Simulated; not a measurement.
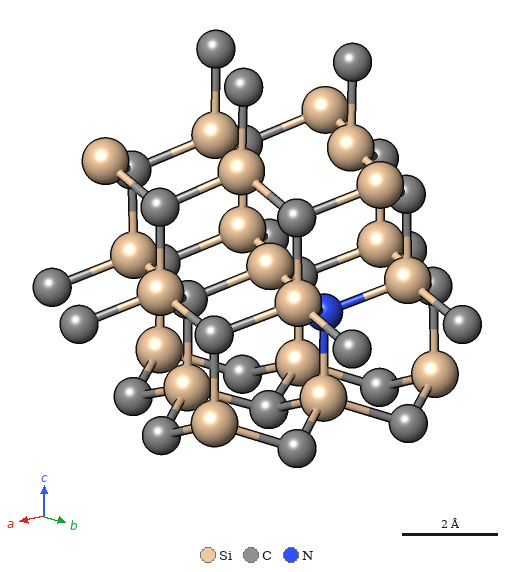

A defect cell of composition Si$_{48}$C$_{46}$N (cell charge −2), before the relaxation. A ball-and-stick model of the atoms within 5.0 Å of the atom that moves most (axes of the cell of the calculation (origin shifted)), seen from a free direction.

Theory: DFT, PBEsol, PAW, plane waves.

(plane-wave cutoff 420 eV; k-point mesh 1 × 1 × 1; mesh shifted by (0.25, 0.25, 0.25); collinear spin; atoms relaxed in a fixed cell; force threshold 0.03 eV/Å; at most 80 steps)

```
CELL_PARAMETERS angstrom
9.23420 0.00000 0.00000
0.00000 10.66274 0.00000
0.00000 0.00000 10.07595
ATOMIC_POSITIONS crystal
Si 0.99743 0.00332 0.50014
Si 0.33298 0.99975 0.50140
Si 0.16734 0.25461 0.49799
Si 0.99722 0.50069 0.50245
Si 0.66417 0.00065 0.49926
Si 0.49848 0.24926 0.50144
Si 0.33018 0.49955 0.49784
Si 0.16712 0.75114 0.49743
Si 0.83478 0.25180 0.50011
Si 0.66513 0.50144 0.50254
Si 0.50656 0.75072 0.49601
Si 0.83281 0.75059 0.50434
Si 0.00455 0.16654 0.24808
Si 0.32911 0.16761 0.24636
Si 0.16549 0.41783 0.24857
Si 0.00113 0.66478 0.24778
Si 0.66890 0.16732 0.24674
Si 0.50464 0.41750 0.25150
Si 0.33618 0.66777 0.24983
Si 0.16889 0.91764 0.25256
Si 0.83290 0.41445 0.24799
Si 0.66554 0.66565 0.25146
Si 0.50145 0.91548 0.24833
Si 0.83292 0.91708 0.24830
Si 0.16320 0.08212 0.75265
Si 0.00132 0.33595 0.74825
Si 0.49755 0.08120 0.75146
Si 0.33770 0.33391 0.75260
Si 0.16635 0.58288 0.74597
Si 0.00185 0.83436 0.74877
Si 0.83430 0.08410 0.74976
Si 0.66834 0.33129 0.75365
Si 0.49923 0.58475 0.75143
Si 0.33423 0.83269 0.74889
Si 0.83512 0.58586 0.75126
Si 0.66295 0.83230 0.74992
Si 0.00139 0.99853 0.00080
Si 0.33631 0.00111 0.00196
Si 0.16668 0.24883 0.99921
Si 0.00108 0.49610 0.00258
Si 0.66850 0.00121 0.99988
Si 0.49870 0.25011 0.99887
Si 0.33568 0.49848 0.00049
Si 0.16747 0.74764 0.99699
Si 0.83010 0.25151 0.99746
Si 0.66671 0.49786 0.00096
Si 0.50346 0.75174 0.00247
Si 0.83568 0.75143 0.99621
C 0.00254 0.99848 0.18742
C 0.33309 0.00002 0.18549
C 0.16827 0.25226 0.18443
C 0.00170 0.49843 0.18765
C 0.66597 0.00019 0.19061
C 0.50119 0.24822 0.18891
C 0.32851 0.49972 0.18466
C 0.16861 0.74864 0.18765
C 0.83263 0.25280 0.18661
C 0.66764 0.50011 0.18496
C 0.49790 0.75107 0.18717
C 0.83463 0.75035 0.18463
C 0.00216 0.99986 0.69035
C 0.33165 0.00134 0.68809
C 0.16705 0.25035 0.68397
C 0.00385 0.49868 0.68693
C 0.66813 0.99823 0.68509
C 0.33480 0.49977 0.68607
C 0.16582 0.75042 0.68786
C 0.83227 0.24783 0.68398
C 0.66814 0.49950 0.68827
C 0.50048 0.74934 0.68646
C 0.83227 0.75091 0.68756
C 0.99817 0.16742 0.43786
C 0.33140 0.16805 0.43641
C 0.16808 0.41445 0.43999
C 0.00112 0.66911 0.43597
C 0.66514 0.16664 0.43803
C 0.33351 0.66911 0.43803
C 0.16551 0.91484 0.43696
C 0.83385 0.41412 0.44121
C 0.66476 0.66476 0.43728
C 0.49842 0.91754 0.43717
C 0.82833 0.91602 0.43716
C 0.16519 0.08631 0.93935
C 0.99467 0.33150 0.93951
C 0.49695 0.08291 0.93935
C 0.33313 0.33481 0.93837
C 0.16940 0.58142 0.93702
C 0.99903 0.83277 0.93379
C 0.83150 0.08490 0.94069
C 0.66485 0.33495 0.93748
C 0.49893 0.58576 0.93743
C 0.33185 0.83295 0.93857
C 0.83676 0.58324 0.93821
C 0.66565 0.83266 0.93862
N 0.49782 0.41311 0.43623
```

Where does the relaxation end?

The atom that moves furthest is Si6 (0.72 Å roughly along [0 −1 3]). By element the largest moves are Si 0.72 Å, N 0.32 Å, C 0.08 Å. The lattice vectors keep their values. Among the contacts that change: Si6–N95 1.867 → 2.641 Å, Si6–Si27 3.092 → 2.342 Å, Si6–Si18 3.092 → 3.785 Å, Si6–Si32 3.112 → 2.450 Å. New bonds form, among them: Si6–Si27 (3.09 → 2.34 Å), Si6–Si28 (3.07 → 2.44 Å), Si6–Si32 (3.11 → 2.45 Å). Bonds break, among them: Si6–N95 (1.87 → 2.64 Å). Bond angles that change, for instance: C73–Si6–C76 109.6° → 92.0°, Si6–C73–Si14 110.9° → 126.6°, Si5–C76–Si6 109.0° → 98.3°. The energy falls by 3.244 eV per cell of the calculation in 14 geometry steps. The largest force component goes from 2.4 to 0.011 eV/Å. The run took 14 s on 1 × NVIDIA GB200 with 8 threads of Arm Neoverse-V2, peak memory 2 GiB.

Step by step:

| step | E − E(0), meV/atom | largest force component, eV/Å |
| --- | --- | --- |
| 0 | 0.00 | 2.4157 |
| 1 | -19.75 | 1.4601 |
| 2 | -28.15 | 0.9165 |
| 3 | -29.81 | 0.6482 |
| 4 | -31.11 | 0.4077 |
| 5 | -32.42 | 0.5080 |
| 6 | -32.79 | 0.5428 |
| 7 | -33.14 | 0.1941 |
| 8 | -33.25 | 0.1399 |
| 9 | -33.38 | 0.2643 |
| 10 | -33.83 | 0.2782 |
| 11 | -33.96 | 0.3088 |
| 12 | -34.12 | 0.0797 |
| 13 | -34.13 | 0.0657 |
| 14 | -34.15 | 0.0112 |

The end point in the same view:

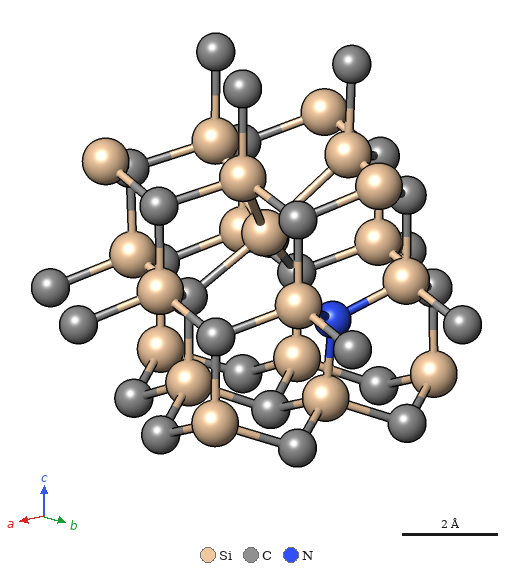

Limits of the set-up: the cell is charged, on a uniform background, and energies carry no finite-size correction.
